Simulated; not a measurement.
**Frequency calculation, with input and output: MoF$_{6}$**

System: MoF$_{6}$ (molybdenum hexafluoride), SMILES [F][Mo]([F])([F])([F])([F])[F].
Method: HF/3-21G, RHF.

The geometry was optimised with HF/3-21G. Figures and captions count atoms from 1; the log counts them from 0 in places.

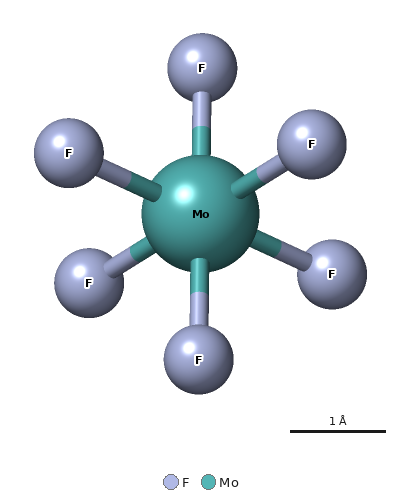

*The input geometry (ball-and-stick view, seen at a tilt). Sticks mark near contacts.*

Results in brief:

| quantity | value |
| --- | --- |
| outcome | converged |
| total energy | −4550.174327 hartree |
| basis functions | 93 |
| largest force | 0.000 eV/Å |
| zero-point energy | 0.015434 hartree |
| dipole moment | 0.00 D |
| wavenumbers, lowest and highest | 83 and 843 cm⁻¹ |
| hardware | 1 thread of Arm Neoverse V2, 24 GiB of memory available, shared host |
| wall time | 66 s |
| peak memory | 0.23 GiB |

Input:
```yaml
crystal:
  periodic: [false, false, false]
  atoms:
    - {symbol: F, position_ang: [-0.923999, -0.042041, 1.561110]}
    - {symbol: Mo, position_ang: [0.000003, -0.000003, -0.000006]}
    - {symbol: F, position_ang: [1.416823, -0.785179, 0.817763]}
    - {symbol: F, position_ang: [-0.656373, -1.635362, -0.432894]}
    - {symbol: F, position_ang: [-1.417125, 0.785083, -0.817324]}
    - {symbol: F, position_ang: [0.656631, 1.635369, 0.432455]}
    - {symbol: F, position_ang: [0.924041, 0.042134, -1.561094]}
basis:
  gaussian:
    orbitals: 3-21G.json
hamiltonian:
  xc: hf
phonons:
  temperatures: {t_min: 298.15, t_max: 298.15, t_step: 1}
```

Launched with:
```bash
dft run job.yaml --threads 1 --pin off --max-ram 3480MiB --events-out events.jsonl --progress --plain --runs-dir runs
```

Log:
```
Functional definition: HF
  name "HF"
  exchange = exact_x
  correlation = 0
1088 factors; integrals over basis functions are off by at most 1.4e-4 eV
mean field evaluation 1: about -123802.9245 eV, gradient 7.8e1 eV
mean field evaluation 2: about -123803.0803 eV, gradient 7.8e1 eV
mean field evaluation 4: about -123816.5075 eV, gradient 5.4e0 eV
mean field evaluation 8: about -123816.5510 eV, gradient 1.5e-1 eV
mean field -123816.55109028 eV, -4550.1743266950 hartree, gradient 7.5e-5 eV, S^2 0.000000; 0 other end points of the search recorded, 0 dependent functions left out
the calculation of the forces begins
reference -123816.55109028 eV, -4550.1743266950 hartree; 48, 48 occupied and 45, 45 virtual orbitals, 1088 factors
these checks for a lower state are left out or cut short: stability, starts, cluster_reference, orbital_swaps, neighbouring_geometries, increment
1088 factors; integrals over basis functions are off by at most 1.4e-4 eV
mean field evaluation 16: about -123816.5485 eV, gradient 1.3e0 eV
mean field -123816.55096920 eV, -4550.1743222456 hartree, gradient 3.6e-6 eV, S^2 0.000000; 0 other end points of the search recorded, 0 dependent functions left out
[... from here on the field's lines of each further geometry are left out, up to the last ...]
the calculation of the forces begins
reference -123816.55108171 eV, -4550.1743263803 hartree; 48, 48 occupied and 45, 45 virtual orbitals, 1088 factors
these checks for a lower state are left out or cut short: stability, starts, cluster_reference, orbital_swaps, neighbouring_geometries, increment
1088 factors; integrals over basis functions are off by at most 1.4e-4 eV
mean field evaluation 256: about -123816.5511 eV, gradient 2.0e-6 eV
mean field -123816.55108184 eV, -4550.1743263849 hartree, gradient 3.6e-6 eV, S^2 0.000000; 0 other end points of the search recorded, 0 dependent functions left out
the calculation of the forces begins
reference -123816.55108184 eV, -4550.1743263849 hartree; 48, 48 occupied and 45, 45 virtual orbitals, 1088 factors
Total energy: -123816.55109028 eV, -4550.1743266950 hartree
Atom 0 at    -0.923999    -0.042041     1.561110 Å, force     0.000016    -0.000032    -0.000059 eV/Å
Atom 1 at     0.000003    -0.000003    -0.000006 Å, force    -0.000070     0.000058     0.000176 eV/Å
Atom 2 at     1.416823    -0.785179     0.817763 Å, force     0.000065     0.000022    -0.000143 eV/Å
Atom 3 at    -0.656373    -1.635362    -0.432894 Å, force    -0.000046     0.000004     0.000084 eV/Å
Atom 4 at    -1.417125     0.785083    -0.817324 Å, force     0.000101     0.000002    -0.000122 eV/Å
Atom 5 at     0.656631     1.635369     0.432455 Å, force    -0.000056    -0.000019     0.000080 eV/Å
Atom 6 at     0.924041     0.042134    -1.561094 Å, force    -0.000011    -0.000035    -0.000015 eV/Å
Dipole moment:     0.000009    -0.000009    -0.000024 e Å
Vibrations: 83.36 83.36 83.37 237.15 237.15 237.15 334.80 334.80 334.80 743.77 743.78 826.04 826.04 826.05 842.95 cm⁻¹, zero-point energy 0.419970 eV
```

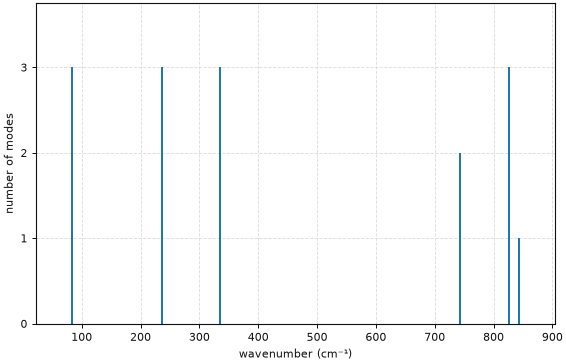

*Harmonic vibrational wavenumbers from the force constants; neighbouring modes closer than 3 cm⁻¹ are counted in one stick.*

15 modes from 83 to 843 cm⁻¹, none imaginary.

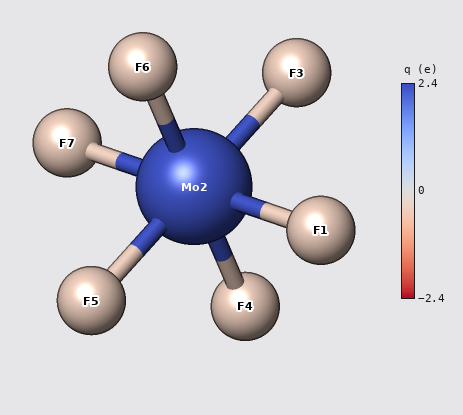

*Mulliken charges, as the colour of each atom (ball-and-stick view, seen at a tilt; atoms are numbered from 1 in the order of the input).*

By element: F −0.39 and Mo +2.32 e.
